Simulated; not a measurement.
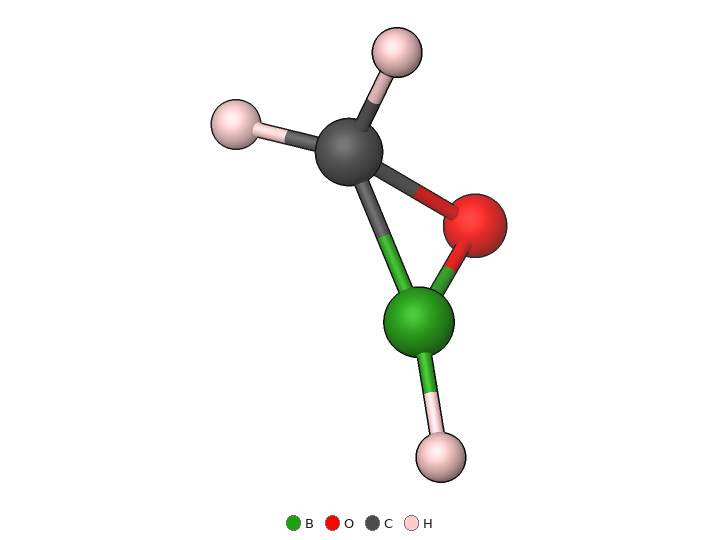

The computed structure is the end point of a PBE0-D4/def2-TZVP optimisation.

What does the picture show?

It has 6 atoms: 1 carbon, 3 hydrogen, 1 boron and 1 oxygen (CH₃BO). The point group is Cs.

Timing: the PBE0-D4/def2-TZVP relaxation behind this (6 atoms in its input) took 5.5 s (wall time) on 2 threads of Arm Neoverse V1. The host was shared, and the program was a development build.
